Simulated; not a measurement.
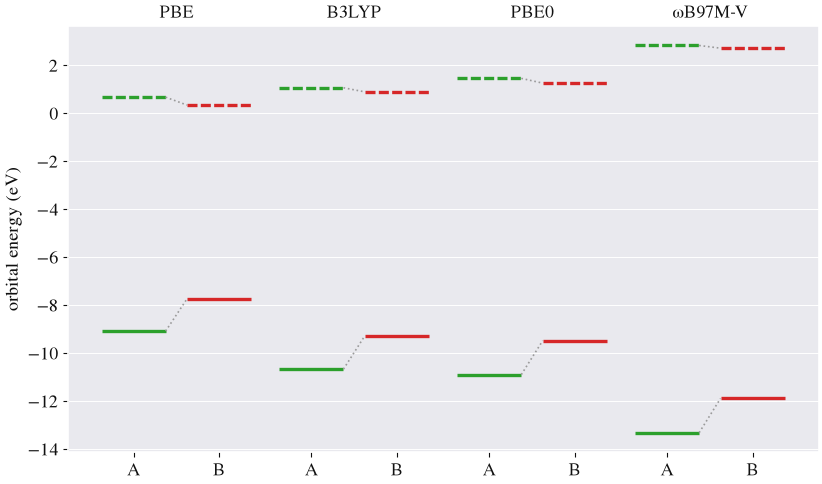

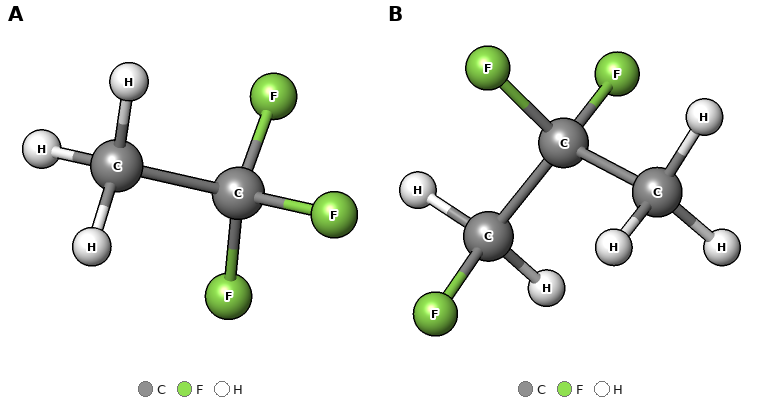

One change: A, C₂H₃F₃ (SMILES CC(F)(F)F), becomes B, C₃H₅F₃ (SMILES CC(F)(F)CF). F on C is replaced by CH₂F (bound through C). HOMO (solid) and LUMO (dashed) computed in def2-TZVPP at PBE0-D4/def2-TZVP geometries, both minima by their frequencies, gas phase. Empty levels above zero depend strongly on the basis.

Q: What does the change do to HOMO and LUMO?

A: PBE: the HOMO rises by 1.34 eV, the LUMO falls by 0.33 eV, and the separation goes from 9.75 to 8.08 eV. B3LYP: the HOMO rises by 1.39 eV, the LUMO falls by 0.17 eV, and the separation goes from 11.73 to 10.17 eV. PBE0: the HOMO rises by 1.41 eV, the LUMO falls by 0.20 eV, and the separation goes from 12.35 to 10.74 eV. ωB97M-V: the HOMO rises by 1.43 eV, the LUMO falls by 0.11 eV, and the separation goes from 16.15 to 14.61 eV.

Q: Do the functionals agree on the effect?

A: They agree on the direction for both levels; the HOMO shift lies between 1.34 and 1.43 eV and the LUMO shift between −0.33 and −0.11 eV, while the separations themselves differ by up to 6.5 eV between functionals.

Caveats: one conformer of each flexible molecule.
